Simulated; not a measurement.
# Cs5Yb: what a guessed cell relaxes into

Aim: relax a trial structure of Cs5Yb and see where it ends.

Program: an electronic-structure code. Level of theory: DFT PBE, scalar-relativistic, plane waves, PAW. These are calculated values, not measurements.

## 1. Starting point

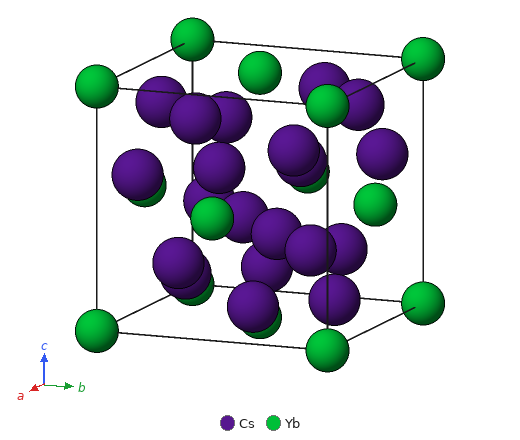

The starting structure, seen slightly off an axis (caesium purple, ytterbium green). Atoms on the faces are drawn again on the opposite ones. The cell drawn here is the conventional one.

Coordinates:

```
Cs Yb
1.0
     0.00000    5.16539    5.16539
     5.16539    0.00000    5.16539
     5.16539    5.16539    0.00000
Cs Yb
5 1
Direct
  0.12500 0.62500 0.62500
  0.62500 0.62500 0.62500
  0.62500 0.12500 0.62500
  0.62500 0.62500 0.12500
  0.25000 0.25000 0.25000
  0.00000 0.00000 0.00000
```

Recipe of the guess: species swapped into a database cell of DyCu5 (F-43m, No. 216), with Yb on the Dy sites and Cs on the Cu sites. The dimensions are guesses.

## 2. The guess as it stands, on a coarse mesh

input.yaml

```yaml
crystal:
  lattice:
    - [0.0, 5.16539158, 5.16539158]
    - [5.16539158, 0.0, 5.16539158]
    - [5.16539158, 5.16539158, 0.0]
  atoms:
    - { symbol: Cs, position: [0.125, 0.625, 0.625] }
    - { symbol: Cs, position: [0.625, 0.625, 0.625] }
    - { symbol: Cs, position: [0.625, 0.125, 0.625] }
    - { symbol: Cs, position: [0.625, 0.625, 0.125] }
    - { symbol: Cs, position: [0.25, 0.25, 0.25] }
    - { symbol: Yb, position: [0.0, 0.0, 0.0] }
basis:
  ecutwfc: 420
kpoints:
  mp_grid: { grid: [4, 4, 4] }
hamiltonian:
  xc: pbe
scf:
  occupations: { method: gaussian, width: 0.1 }
  lower_state_search: "off"
output:
  forces: true
  stress: true
  eigenvalues: true
```

Launch:

```console
dft run input.yaml --threads 1 --pin off --max-ram 2560MiB --backend cpu --events-out ev --progress --plain --runs-dir out
```

Log (excerpt; [...] marks lines left out):

```text
Warning: RAYON_NUM_THREADS=1 ignored (pool sized by the plan → 1); use --threads N
[...]
Pseudopotentials: kind: paw
Pseudopotential: Cs, paw, valence charge 9, recommended cutoff 420 eV (normal), Cs.paw
Pseudopotential: Yb, paw, valence charge 24, recommended cutoff 420 eV (normal), Yb.paw
Functional definition: PBE
[...]
Crystal: 6 atoms, lattice volume = 275.638 Å³
Basis set: ecut = 420 eV, 5329 PW (Γ), exchange–correlation on 100×100×100 points (8 copies of the dense FFT grid, shifted against one another)
Bands: 42, of which v1, the nominal top of the filled ones, is band 35 counted from 1 (34 counted from 0)
Symmetry: 24 space group operations
Space group: F-43m (ITA 216), of the structure as read, at distance tolerance 6.5e-5 Å
[...]
SCF converged after 14 iterations
Free energy (F): -42144.239982 eV
[...]
E sigma→0 (E₀):  -42144.214093 eV
Entropy (-TS):   -0.051779 eV (-8.630 meV/atom)
Fermi energy:    8.373138 eV
[...]
--- Forces (eV/Å), atoms counted from 1 ---
  atom   1  Cs    -0.01933355     0.01933355     0.01933355
  atom   2  Cs    -0.01933355    -0.01933355    -0.01933355
  atom   3  Cs     0.01933355    -0.01933355     0.01933355
  atom   4  Cs     0.01933355     0.01933355    -0.01933355
  atom   5  Cs    -0.00000000     0.00000000    -0.00000000
  atom   6  Yb    -0.00000000     0.00000000    -0.00000000
[...]
--- Stress (GPa, compression-positive) ---
        5.083260      -0.000000       0.000000
       -0.000000       5.083260       0.000000
        0.000000       0.000000       5.083260
  P = ⅓ Tr σ = 5.0833 GPa (50.833 kbar)
--- Band table (eV; the first three rows and the last of 8) ---
[...]
```

Wall time 5.3 s (1 thread of AMD EPYC 9R45 (Zen 5), shared host); peak memory 0.53 GiB.

Read-out: pressure 5.1 GPa, largest force 0.03 eV/Å, gap on this mesh none (metal). A cheap, loose relaxation comes first.

(Part 1 of 3 ends here.)
